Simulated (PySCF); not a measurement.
# C6H5F: core binding energies at several levels of theory, part 2 of 4

PySCF 2.14.0. Atoms count from 0.

### 5 Core holes by ΔSCF: PBE0, X2C

The job: settings as JSON, then the geometry in Å.

```
{"job": {"kind": "xps", "xc": "PBE0"}, "charge": 0, "multiplicity": 1}
C      1.980458     0.981319     1.522176
C      1.189133     0.859104     0.612969
C      0.253011     0.727378    -0.486856
C     -0.162566    -0.599510    -1.041004
C     -0.824458    -1.134466     0.174437
F     -1.777734    -2.069601    -0.044871
C     -1.147711     0.232713    -0.304493
H      2.683070     1.087311     2.327800
H      0.354140     1.515452    -1.243573
H     -0.123984    -0.988525    -2.057167
H     -0.282162    -1.320674     1.111967
H     -2.100742     0.681044    -0.580747
```

Method: delta-SCF UKS PBE0, pcX-2 on the ionised atom, pcseg-1 elsewhere, spin-free X2C.

Standard output:

```text
ground state, core basis on atom 0 (C), 154 functions
  cycle   1  E = -331.03146428  |g| = 4.79e-01
  cycle   2  E = -331.01942845  |g| = 5.70e-01
  cycle   3  E = -331.07757146  |g| = 1.04e-01
  cycle   4  E = -331.07925729  |g| = 5.45e-02
  cycle   5  E = -331.07992511  |g| = 1.95e-02
  cycle   6  E = -331.08001159  |g| = 2.49e-03
  cycle   7  E = -331.08001128  |g| = 8.05e-04
  cycle   8  E = -331.08001189  |g| = 9.69e-05
  E(ground) = -331.07963190 Eh
hole in C 1s of atom 0
  cycle   1  E = -319.85781297  |g| = 1.51e+00
  cycle   2  E = -319.04697276  |g| = 1.84e+00
  cycle   3  E = -320.29201912  |g| = 5.25e-01
  cycle   4  E = -320.39129712  |g| = 2.63e-01
  cycle   5  E = -320.42350776  |g| = 6.81e-02
  cycle   6  E = -320.42569882  |g| = 2.34e-02
  cycle   7  E = -320.42600261  |g| = 6.48e-03
  cycle   8  E = -320.42608859  |g| = 4.76e-03
  cycle   9  E = -320.42614478  |g| = 2.76e-03
  cycle  10  E = -320.42616561  |g| = 1.29e-03
  cycle  11  E = -320.42616710  |g| = 4.04e-04
  E(ion) = -320.42576954 Eh   <S^2> = 0.7943   hole on atom = 1.000   binding energy = 289.906 eV
ground state, core basis on atom 1 (C), 154 functions
  cycle   1  E = -331.08087269  |g| = 6.19e-02
  cycle   2  E = -331.08039532  |g| = 4.95e-02
  cycle   3  E = -331.08049197  |g| = 4.52e-02
  cycle   4  E = -331.08100099  |g| = 1.97e-03
  cycle   5  E = -331.08100158  |g| = 2.36e-04
  E(ground) = -331.08063357 Eh
hole in C 1s of atom 1
  cycle   1  E = -319.84958394  |g| = 1.52e+00
  cycle   2  E = -319.01887110  |g| = 1.91e+00
  cycle   3  E = -320.19772564  |g| = 6.87e-01
  cycle   4  E = -320.37108331  |g| = 2.59e-01
  cycle   5  E = -320.40483387  |g| = 6.62e-02
  cycle   6  E = -320.40725361  |g| = 1.72e-02
  cycle   7  E = -320.40750960  |g| = 7.90e-03
  cycle   8  E = -320.40762928  |g| = 5.38e-03
  cycle   9  E = -320.40773558  |g| = 3.19e-03
  cycle  10  E = -320.40777059  |g| = 1.27e-03
  cycle  11  E = -320.40777254  |g| = 3.34e-04
  E(ion) = -320.40739424 Eh   <S^2> = 0.8082   hole on atom = 1.000   binding energy = 290.434 eV
ground state, core basis on atom 2 (C), 154 functions
  cycle   1  E = -331.07873754  |g| = 5.97e-02
  cycle   2  E = -331.07872354  |g| = 1.94e-02
  cycle   3  E = -331.07873812  |g| = 1.78e-02
  cycle   4  E = -331.07880673  |g| = 2.57e-03
  cycle   5  E = -331.07880834  |g| = 6.06e-04
  cycle   6  E = -331.07880778  |g| = 1.30e-04
  E(ground) = -331.07850048 Eh
hole in C 1s of atom 2
  cycle   1  E = -319.79735600  |g| = 1.53e+00
  cycle   2  E = -319.09125396  |g| = 1.85e+00
  cycle   3  E = -320.22774660  |g| = 5.21e-01
  cycle   4  E = -320.28384685  |g| = 3.81e-01
  cycle   5  E = -320.35538916  |g| = 5.68e-02
  cycle   6  E = -320.35674520  |g| = 1.74e-02
  cycle   7  E = -320.35685672  |g| = 4.59e-03
  cycle   8  E = -320.35686679  |g| = 1.90e-03
  cycle   9  E = -320.35687028  |g| = 8.56e-04
  cycle  10  E = -320.35687136  |g| = 4.00e-04
  E(ion) = -320.35660934 Eh   <S^2> = 0.7636   hole on atom = 1.000   binding energy = 291.758 eV
ground state, core basis on atom 3 (C), 154 functions
  cycle   1  E = -331.07956616  |g| = 6.09e-02
  cycle   2  E = -331.07949924  |g| = 2.63e-02
  cycle   3  E = -331.07949473  |g| = 2.64e-02
  cycle   4  E = -331.07965100  |g| = 7.04e-03
  cycle   5  E = -331.07966361  |g| = 6.34e-04
  cycle   6  E = -331.07966359  |g| = 1.84e-04
  E(ground) = -331.07925235 Eh
hole in C 1s of atom 3
  cycle   1  E = -319.81904256  |g| = 1.53e+00
  cycle   2  E = -318.99216369  |g| = 1.95e+00
  cycle   3  E = -320.32144468  |g| = 3.90e-01
  cycle   4  E = -320.34536754  |g| = 3.03e-01
  cycle   5  E = -320.38667986  |g| = 9.05e-02
  cycle   6  E = -320.39050367  |g| = 2.32e-02
  cycle   7  E = -320.39072609  |g| = 4.89e-03
  cycle   8  E = -320.39073984  |g| = 2.13e-03
  cycle   9  E = -320.39074389  |g| = 1.04e-03
  cycle  10  E = -320.39074517  |g| = 4.89e-04
  E(ion) = -320.39040603 Eh   <S^2> = 0.7661   hole on atom = 1.000   binding energy = 290.858 eV
ground state, core basis on atom 4 (C), 154 functions
  cycle   1  E = -331.08204056  |g| = 6.25e-02
  cycle   2  E = -331.08197049  |g| = 3.19e-02
  cycle   3  E = -331.08207406  |g| = 2.26e-02
  cycle   4  E = -331.08217810  |g| = 2.09e-03
  cycle   5  E = -331.08217853  |g| = 4.52e-04
  E(ground) = -331.08208127 Eh
hole in C 1s of atom 4
  cycle   1  E = -319.75952623  |g| = 1.52e+00
  cycle   2  E = -316.64036283  |g| = 2.61e+00
  cycle   3  E = -319.97825845  |g| = 8.40e-01
  cycle   4  E = -320.26151834  |g| = 3.73e-01
  cycle   5  E = -320.30772735  |g| = 1.20e-01
  cycle   6  E = -320.31179425  |g| = 4.55e-02
  cycle   7  E = -320.31265635  |g| = 2.22e-02
  cycle   8  E = -320.31290356  |g| = 5.03e-03
  cycle   9  E = -320.31291766  |g| = 2.00e-03
  cycle  10  E = -320.31292007  |g| = 7.27e-04
  cycle  11  E = -320.31292136  |g| = 2.10e-04
  E(ion) = -320.31282925 Eh   <S^2> = 0.7655   hole on atom = 1.000   binding energy = 293.046 eV
ground state, core basis on atom 5 (F), 154 functions
  cycle   1  E = -331.12771437  |g| = 1.12e-01
  cycle   2  E = -331.12748364  |g| = 5.51e-02
  cycle   3  E = -331.12759885  |g| = 4.83e-02
  cycle   4  E = -331.12793846  |g| = 1.56e-03
  cycle   5  E = -331.12793890  |g| = 9.52e-04
  cycle   6  E = -331.12793872  |g| = 2.49e-04
  E(ground) = -331.12740471 Eh
hole in F 1s of atom 5
  cycle   1  E = -304.79860001  |g| = 2.59e+00
  cycle   2  E = -303.08504888  |g| = 2.52e+00
  cycle   3  E = -305.00520164  |g| = 1.09e+00
  cycle   4  E = -305.67290392  |g| = 2.82e-01
  cycle   5  E = -305.67646830  |g| = 2.10e-01
  cycle   6  E = -305.69466402  |g| = 9.82e-02
  cycle   7  E = -305.69918667  |g| = 1.64e-02
  cycle   8  E = -305.69930327  |g| = 4.16e-03
  cycle   9  E = -305.69931106  |g| = 1.14e-03
  cycle  10  E = -305.69931177  |g| = 2.60e-04
  E(ion) = -305.69889947 Eh   <S^2> = 0.7554   hole on atom = 1.000   binding energy = 691.945 eV
```

It took 92 s on 1 thread of Arm Neoverse N1, shared host; peak memory 0.6 GiB.

Binding energies by hole, beside the orbital energy of the ground state; the difference holds orbital relaxation and, for a density functional, its self-interaction error:

```tsv
hole	stands for	environment	ΔSCF (eV)	−ε (eV)	⟨S²⟩
C1s on C0	C0	terminal alkyne carbon	289.91	278.4	0.794
C1s on C1	C1	alkyne carbon	290.43	278.6	0.808
C1s on C2	C2	three-membered-ring carbon	291.76	280.0	0.764
C1s on C3	C3, C6	three-membered-ring carbon	290.86	279.4	0.766
C1s on C4	C4	three-membered-ring carbon bearing a halogen	293.05	281.1	0.765
F1s on F5	F5	fluorine on an sp3 carbon	691.94	674.7	0.755
```

Each hole run stands for the others of its class of like atoms.

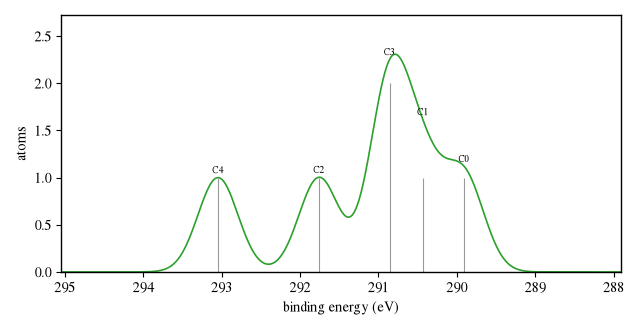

The C1s photoelectron lines, weighted by the number of atoms. Lines are broadened to a width of 0.60 eV (Gaussian).

### 6 Core-electron binding energies: PBE, X2C

The job, as its differences from that of step 5:

```diff
@@ -1,2 +1,2 @@
-{"job": {"kind": "xps", "xc": "PBE0"}, "charge": 0, "multiplicity": 1}
+{"job": {"kind": "xps", "xc": "PBE"}, "charge": 0, "multiplicity": 1}
 C      1.980458     0.981319     1.522176
```

Level: delta-SCF UKS PBE, pcX-2 on the ionised atom, pcseg-1 elsewhere, spin-free X2C.

Standard output:

```text
ground state, core basis on atom 0 (C), 154 functions
  cycle   1  E = -330.99755754  |g| = 5.49e-01
  cycle   2  E = -330.93757510  |g| = 7.76e-01
  cycle   3  E = -331.06194133  |g| = 1.48e-01
  cycle   4  E = -331.06479828  |g| = 8.94e-02
  cycle   5  E = -331.06657180  |g| = 3.49e-02
  cycle   6  E = -331.06684900  |g| = 3.67e-03
  cycle   7  E = -331.06685150  |g| = 2.03e-03
  cycle   8  E = -331.06685176  |g| = 2.54e-04
  E(ground) = -331.06639141 Eh
hole in C 1s of atom 0
  cycle   1  E = -319.86058390  |g| = 1.52e+00
  cycle   2  E = -315.17498996  |g| = 2.87e+00
  cycle   3  E = -319.79944607  |g| = 1.08e+00
  cycle   4  E = -320.11715298  |g| = 8.16e-01
  cycle   5  E = -320.35381280  |g| = 3.95e-01
  cycle   6  E = -320.42508908  |g| = 8.84e-02
  cycle   7  E = -320.42936638  |g| = 2.68e-02
  cycle   8  E = -320.42966536  |g| = 1.74e-02
  cycle   9  E = -320.42978767  |g| = 4.63e-03
  cycle  10  E = -320.42979789  |g| = 1.92e-03
  cycle  11  E = -320.42979972  |g| = 6.61e-04
  cycle  12  E = -320.42980164  |g| = 3.99e-04
  E(ion) = -320.42932378 Eh   <S^2> = 0.7773   hole on atom = 1.000   binding energy = 289.449 eV
ground state, core basis on atom 1 (C), 154 functions
  cycle   1  E = -331.06733230  |g| = 7.72e-02
  cycle   2  E = -331.06551196  |g| = 8.95e-02
  cycle   3  E = -331.06568596  |g| = 8.50e-02
  cycle   4  E = -331.06751325  |g| = 8.90e-03
  cycle   5  E = -331.06753477  |g| = 1.08e-03
  cycle   6  E = -331.06753490  |g| = 2.90e-04
  E(ground) = -331.06708973 Eh
hole in C 1s of atom 1
  cycle   1  E = -319.85244903  |g| = 1.53e+00
  cycle   2  E = -314.60769383  |g| = 3.17e+00
  cycle   3  E = -319.67450707  |g| = 1.20e+00
  cycle   4  E = -320.17413158  |g| = 7.39e-01
  cycle   5  E = -320.31963771  |g| = 4.37e-01
  cycle   6  E = -320.39226132  |g| = 1.77e-01
  cycle   7  E = -320.41024303  |g| = 4.98e-02
  cycle   8  E = -320.41127881  |g| = 1.93e-02
  cycle   9  E = -320.41146669  |g| = 6.84e-03
  cycle  10  E = -320.41149599  |g| = 2.39e-03
  cycle  11  E = -320.41150459  |g| = 1.25e-03
  cycle  12  E = -320.41150638  |g| = 8.57e-04
  cycle  13  E = -320.41150737  |g| = 2.28e-04
  E(ion) = -320.41105153 Eh   <S^2> = 0.7823   hole on atom = 1.000   binding energy = 289.966 eV
ground state, core basis on atom 2 (C), 154 functions
  cycle   1  E = -331.06476268  |g| = 7.41e-02
  cycle   2  E = -331.06463406  |g| = 3.09e-02
  cycle   3  E = -331.06455562  |g| = 3.61e-02
  cycle   4  E = -331.06484122  |g| = 6.51e-03
  cycle   5  E = -331.06485081  |g| = 2.12e-03
  cycle   6  E = -331.06485065  |g| = 3.26e-04
  E(ground) = -331.06448681 Eh
hole in C 1s of atom 2
  cycle   1  E = -319.79860502  |g| = 1.54e+00
  cycle   2  E = -318.06222296  |g| = 2.46e+00
  cycle   3  E = -320.02694977  |g| = 8.23e-01
  cycle   4  E = -320.12532071  |g| = 6.63e-01
  cycle   5  E = -320.34483021  |g| = 1.80e-01
  cycle   6  E = -320.35766725  |g| = 7.13e-02
  cycle   7  E = -320.35933247  |g| = 1.88e-02
  cycle   8  E = -320.35947882  |g| = 4.61e-03
  cycle   9  E = -320.35948914  |g| = 1.52e-03
  cycle  10  E = -320.35948932  |g| = 3.95e-04
  E(ion) = -320.35919151 Eh   <S^2> = 0.7608   hole on atom = 1.000   binding energy = 291.306 eV
ground state, core basis on atom 3 (C), 154 functions
  cycle   1  E = -331.06544004  |g| = 7.52e-02
  cycle   2  E = -331.06515437  |g| = 4.10e-02
  cycle   3  E = -331.06495635  |g| = 4.97e-02
  cycle   4  E = -331.06549891  |g| = 1.48e-02
  cycle   5  E = -331.06555726  |g| = 2.04e-03
  cycle   6  E = -331.06555728  |g| = 5.72e-04
  cycle   7  E = -331.06555804  |g| = 5.73e-05
  E(ground) = -331.06505807 Eh
hole in C 1s of atom 3
  cycle   1  E = -319.81911949  |g| = 1.54e+00
  cycle   2  E = -317.80548977  |g| = 2.58e+00
  cycle   3  E = -320.19729834  |g| = 6.30e-01
  cycle   4  E = -320.11936993  |g| = 7.15e-01
  cycle   5  E = -320.36546801  |g| = 2.26e-01
  cycle   6  E = -320.38983656  |g| = 6.62e-02
  cycle   7  E = -320.39138765  |g| = 2.12e-02
  cycle   8  E = -320.39157798  |g| = 6.04e-03
  cycle   9  E = -320.39159314  |g| = 2.20e-03
  cycle  10  E = -320.39159478  |g| = 5.33e-04
  cycle  11  E = -320.39159473  |g| = 2.12e-04
  E(ion) = -320.39118790 Eh   <S^2> = 0.7628   hole on atom = 1.000   binding energy = 290.451 eV
ground state, core basis on atom 4 (C), 154 functions
  cycle   1  E = -331.06805299  |g| = 7.75e-02
  cycle   2  E = -331.06766382  |g| = 5.45e-02
  cycle   3  E = -331.06786681  |g| = 4.40e-02
  cycle   4  E = -331.06822379  |g| = 6.62e-03
  cycle   5  E = -331.06823220  |g| = 2.25e-03
  cycle   6  E = -331.06823317  |g| = 7.21e-04
  cycle   7  E = -331.06823338  |g| = 8.10e-05
  E(ground) = -331.06810914 Eh
hole in C 1s of atom 4
  cycle   1  E = -319.76311976  |g| = 1.53e+00
  cycle   2  E = -315.33569415  |g| = 3.15e+00
  cycle   3  E = -319.67238983  |g| = 1.19e+00
  cycle   4  E = -320.22157184  |g| = 5.30e-01
  cycle   5  E = -320.29599777  |g| = 2.38e-01
  cycle   6  E = -320.31428075  |g| = 7.51e-02
  cycle   7  E = -320.31678315  |g| = 3.14e-02
  cycle   8  E = -320.31720258  |g| = 1.56e-02
  cycle   9  E = -320.31731687  |g| = 3.73e-03
  cycle  10  E = -320.31732375  |g| = 6.76e-04
  cycle  11  E = -320.31732410  |g| = 2.76e-04
  E(ion) = -320.31720749 Eh   <S^2> = 0.7621   hole on atom = 1.000   binding energy = 292.547 eV
ground state, core basis on atom 5 (F), 154 functions
  cycle   1  E = -331.11400700  |g| = 1.40e-01
  cycle   2  E = -331.11304211  |g| = 9.28e-02
  cycle   3  E = -331.11309895  |g| = 9.14e-02
  cycle   4  E = -331.11432260  |g| = 6.16e-03
  cycle   5  E = -331.11433024  |g| = 2.91e-03
  cycle   6  E = -331.11433183  |g| = 7.32e-04
  cycle   7  E = -331.11433330  |g| = 1.07e-04
  E(ground) = -331.11363125 Eh
hole in F 1s of atom 5
  cycle   1  E = -304.79099452  |g| = 2.61e+00
  cycle   2  E = -302.61996964  |g| = 2.84e+00
  cycle   3  E = -301.96863313  |g| = 2.01e+00
  cycle   4  E = -305.47871394  |g| = 6.63e-01
  cycle   5  E = -305.56044444  |g| = 5.10e-01
  cycle   6  E = -305.64727118  |g| = 3.04e-01
  cycle   7  E = -305.68887793  |g| = 1.11e-01
  cycle   8  E = -305.69478025  |g| = 1.26e-02
  cycle   9  E = -305.69484465  |g| = 5.89e-03
  cycle  10  E = -305.69486201  |g| = 1.39e-03
  cycle  11  E = -305.69486159  |g| = 5.58e-04
  cycle  12  E = -305.69486237  |g| = 1.61e-04
  E(ion) = -305.69433111 Eh   <S^2> = 0.7543   hole on atom = 1.000   binding energy = 691.694 eV
```

Wall time 50 s (1 thread of Arm Neoverse N1, shared host); peak memory 0.6 GiB.

Binding energies by hole, beside the orbital energy of the ground state; the difference holds orbital relaxation and, for a density functional, its self-interaction error:

```tsv
hole	stands for	environment	ΔSCF (eV)	−ε (eV)	⟨S²⟩
C1s on C0	C0	terminal alkyne carbon	289.45	269.0	0.777
C1s on C1	C1	alkyne carbon	289.97	269.3	0.782
C1s on C2	C2	three-membered-ring carbon	291.31	270.7	0.761
C1s on C3	C3, C6	three-membered-ring carbon	290.45	270.1	0.763
C1s on C4	C4	three-membered-ring carbon bearing a halogen	292.55	271.8	0.762
F1s on F5	F5	fluorine on an sp3 carbon	691.69	660.7	0.754
```

Each hole run stands for the others of its class of like atoms.

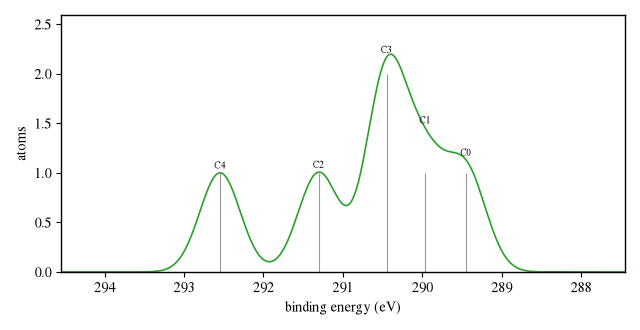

The C1s photoelectron lines, weighted by the number of atoms. Lines are broadened to a width of 0.60 eV (Gaussian).

### 7 Core holes by ΔSCF: HF, X2C

The job, as its differences from that of step 6:

```diff
@@ -1,2 +1,2 @@
-{"job": {"kind": "xps", "xc": "PBE"}, "charge": 0, "multiplicity": 1}
+{"job": {"kind": "xps", "xc": "HF"}, "charge": 0, "multiplicity": 1}
 C      1.980458     0.981319     1.522176
```

With the program's defaults for keys left out, this is: delta-SCF UKS HF, pcX-2 on the ionised atom, pcseg-1 elsewhere, spin-free X2C.

Standard output:

```text
ground state, core basis on atom 0 (C), 154 functions
  cycle   1  E = -329.36989037  |g| = 6.39e-01
  cycle   2  E = -329.46494396  |g| = 3.48e-01
  cycle   3  E = -329.48912187  |g| = 8.62e-02
  cycle   4  E = -329.49122342  |g| = 2.74e-02
  cycle   5  E = -329.49141524  |g| = 7.13e-03
  cycle   6  E = -329.49143001  |g| = 2.05e-03
  cycle   7  E = -329.49143183  |g| = 6.41e-04
  cycle   8  E = -329.49143209  |g| = 2.07e-04
  E(ground) = -329.49143209 Eh
hole in C 1s of atom 0
  cycle   1  E = -318.25293079  |g| = 1.49e+00
  cycle   2  E = -318.51196026  |g| = 9.41e-01
  cycle   3  E = -318.80318061  |g| = 1.99e-01
  cycle   4  E = -318.82036885  |g| = 5.69e-02
  cycle   5  E = -318.82269599  |g| = 2.66e-02
  cycle   6  E = -318.82452728  |g| = 2.32e-02
  cycle   7  E = -318.82689130  |g| = 1.99e-02
  cycle   8  E = -318.83078362  |g| = 1.28e-02
  cycle   9  E = -318.83158383  |g| = 3.24e-03
  cycle  10  E = -318.83158765  |g| = 1.89e-03
  cycle  11  E = -318.83159516  |g| = 6.13e-04
  cycle  12  E = -318.83159564  |g| = 3.24e-04
  E(ion) = -318.83159564 Eh   <S^2> = 1.1037   hole on atom = 1.000   binding energy = 290.069 eV
ground state, core basis on atom 1 (C), 154 functions
  cycle   1  E = -329.49287115  |g| = 2.72e-02
  cycle   2  E = -329.49294385  |g| = 9.27e-03
  cycle   3  E = -329.49295875  |g| = 5.71e-03
  cycle   4  E = -329.49296636  |g| = 3.53e-04
  E(ground) = -329.49296636 Eh
hole in C 1s of atom 1
  cycle   1  E = -318.24564032  |g| = 1.50e+00
  cycle   2  E = -318.44300532  |g| = 1.01e+00
  cycle   3  E = -318.78009314  |g| = 2.34e-01
  cycle   4  E = -318.80317027  |g| = 5.51e-02
  cycle   5  E = -318.80561488  |g| = 2.88e-02
  cycle   6  E = -318.80753886  |g| = 2.70e-02
  cycle   7  E = -318.81062452  |g| = 2.52e-02
  cycle   8  E = -318.81757310  |g| = 1.86e-02
  cycle   9  E = -318.81985358  |g| = 1.10e-02
  cycle  10  E = -318.81972701  |g| = 8.94e-03
  cycle  11  E = -318.82011698  |g| = 1.53e-03
  cycle  12  E = -318.82011599  |g| = 1.25e-03
  cycle  13  E = -318.82012265  |g| = 3.15e-04
  E(ion) = -318.82012265 Eh   <S^2> = 1.2781   hole on atom = 1.000   binding energy = 290.423 eV
ground state, core basis on atom 2 (C), 154 functions
  cycle   1  E = -329.49202291  |g| = 3.08e-02
  cycle   2  E = -329.49215333  |g| = 5.98e-03
  cycle   3  E = -329.49216230  |g| = 2.83e-03
  cycle   4  E = -329.49216427  |g| = 5.10e-04
  cycle   5  E = -329.49216439  |g| = 2.24e-04
  E(ground) = -329.49216439 Eh
hole in C 1s of atom 2
  cycle   1  E = -318.19628938  |g| = 1.51e+00
  cycle   2  E = -318.48763944  |g| = 8.71e-01
  cycle   3  E = -318.74337007  |g| = 1.70e-01
  cycle   4  E = -318.75515341  |g| = 6.06e-02
  cycle   5  E = -318.75713578  |g| = 1.89e-02
  cycle   6  E = -318.75763414  |g| = 1.12e-02
  cycle   7  E = -318.75794406  |g| = 5.87e-03
  cycle   8  E = -318.75805806  |g| = 3.28e-03
  cycle   9  E = -318.75809781  |g| = 2.77e-03
  cycle  10  E = -318.75813061  |g| = 2.60e-03
  cycle  11  E = -318.75819448  |g| = 2.31e-03
  cycle  12  E = -318.75829275  |g| = 1.77e-03
  cycle  13  E = -318.75837595  |g| = 8.93e-04
  cycle  14  E = -318.75838685  |g| = 3.91e-04
  E(ion) = -318.75838685 Eh   <S^2> = 0.8279   hole on atom = 1.000   binding energy = 292.081 eV
ground state, core basis on atom 3 (C), 154 functions
  cycle   1  E = -329.49347660  |g| = 3.17e-02
  cycle   2  E = -329.49362031  |g| = 7.20e-03
  cycle   3  E = -329.49363193  |g| = 4.28e-03
  cycle   4  E = -329.49363646  |g| = 7.82e-04
  cycle   5  E = -329.49363670  |g| = 3.49e-04
  E(ground) = -329.49363670 Eh
hole in C 1s of atom 3
  cycle   1  E = -318.22243464  |g| = 1.51e+00
  cycle   2  E = -318.50916201  |g| = 9.18e-01
  cycle   3  E = -318.78861773  |g| = 1.34e-01
  cycle   4  E = -318.79666950  |g| = 3.18e-02
  cycle   5  E = -318.79745833  |g| = 1.82e-02
  cycle   6  E = -318.79795939  |g| = 1.15e-02
  cycle   7  E = -318.79826923  |g| = 6.57e-03
  cycle   8  E = -318.79838038  |g| = 2.95e-03
  cycle   9  E = -318.79840695  |g| = 1.62e-03
  cycle  10  E = -318.79841506  |g| = 1.27e-03
  cycle  11  E = -318.79842173  |g| = 1.09e-03
  cycle  12  E = -318.79842868  |g| = 9.77e-04
  cycle  13  E = -318.79843819  |g| = 8.44e-04
  cycle  14  E = -318.79844806  |g| = 7.05e-04
  cycle  15  E = -318.79845806  |g| = 5.29e-04
  cycle  16  E = -318.79846292  |g| = 3.85e-04
  E(ion) = -318.79846292 Eh   <S^2> = 0.8068   hole on atom = 1.000   binding energy = 291.031 eV
ground state, core basis on atom 4 (C), 154 functions
  cycle   1  E = -329.49591872  |g| = 3.54e-02
  cycle   2  E = -329.49610533  |g| = 8.28e-03
  cycle   3  E = -329.49612085  |g| = 3.80e-03
  cycle   4  E = -329.49612433  |g| = 5.28e-04
  cycle   5  E = -329.49612449  |g| = 2.42e-04
  E(ground) = -329.49612449 Eh
hole in C 1s of atom 4
  cycle   1  E = -318.15138240  |g| = 1.49e+00
  cycle   2  E = -318.46019849  |g| = 8.72e-01
  cycle   3  E = -318.69759771  |g| = 1.52e-01
  cycle   4  E = -318.70651389  |g| = 4.42e-02
  cycle   5  E = -318.70758338  |g| = 1.99e-02
  cycle   6  E = -318.70822844  |g| = 1.23e-02
  cycle   7  E = -318.70861260  |g| = 6.59e-03
  cycle   8  E = -318.70872566  |g| = 3.12e-03
  cycle   9  E = -318.70874655  |g| = 1.52e-03
  cycle  10  E = -318.70874979  |g| = 7.33e-04
  cycle  11  E = -318.70875077  |g| = 3.58e-04
  E(ion) = -318.70875077 Eh   <S^2> = 0.8009   hole on atom = 1.000   binding energy = 293.539 eV
ground state, core basis on atom 5 (F), 154 functions
  cycle   1  E = -329.54259668  |g| = 4.03e-02
  cycle   2  E = -329.54270976  |g| = 1.00e-02
  cycle   3  E = -329.54272465  |g| = 5.31e-03
  cycle   4  E = -329.54272916  |g| = 6.93e-04
  cycle   5  E = -329.54272942  |g| = 2.50e-04
  E(ground) = -329.54272942 Eh
hole in F 1s of atom 5
  cycle   1  E = -303.22152036  |g| = 2.56e+00
  cycle   2  E = -303.89053130  |g| = 1.16e+00
  cycle   3  E = -304.11228013  |g| = 8.80e-02
  cycle   4  E = -304.11437296  |g| = 2.54e-02
  cycle   5  E = -304.11469172  |g| = 1.39e-02
  cycle   6  E = -304.11481239  |g| = 4.87e-03
  cycle   7  E = -304.11482865  |g| = 1.62e-03
  cycle   8  E = -304.11483084  |g| = 5.28e-04
  cycle   9  E = -304.11483114  |g| = 1.90e-04
  E(ion) = -304.11483114 Eh   <S^2> = 0.7614   hole on atom = 1.000   binding energy = 691.928 eV
```

It took 57 s on 1 thread of Arm Neoverse N1, shared host; peak memory 0.6 GiB.

The holes in one table. −ε is the ground-state orbital energy:

```tsv
hole	stands for	environment	ΔSCF (eV)	−ε (eV)	⟨S²⟩
C1s on C0	C0	terminal alkyne carbon	290.07 (doubtful)	305.8	1.104
C1s on C1	C1	alkyne carbon	290.42 (doubtful)	306.1	1.278
C1s on C2	C2	three-membered-ring carbon	292.08	307.4	0.828
C1s on C3	C3, C6	three-membered-ring carbon	291.03	306.7	0.807
C1s on C4	C4	three-membered-ring carbon bearing a halogen	293.54	308.7	0.801
F1s on F5	F5	fluorine on an sp3 carbon	691.93	716.2	0.761
```

Each hole run stands for the others of its class of like atoms.

Doubtful: the ion did not converge, its hole moved, or its ⟨S²⟩ is well above 0.75.

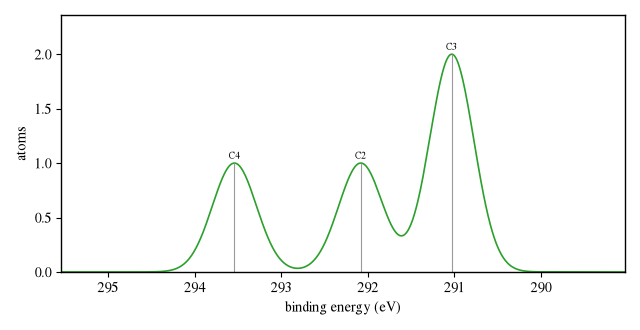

The C1s photoelectron lines, weighted by the number of atoms. Only 4 of the 6 C atoms are covered by sound results. Lines are broadened to a width of 0.60 eV (Gaussian).

(Continued in part 3 of 4.)
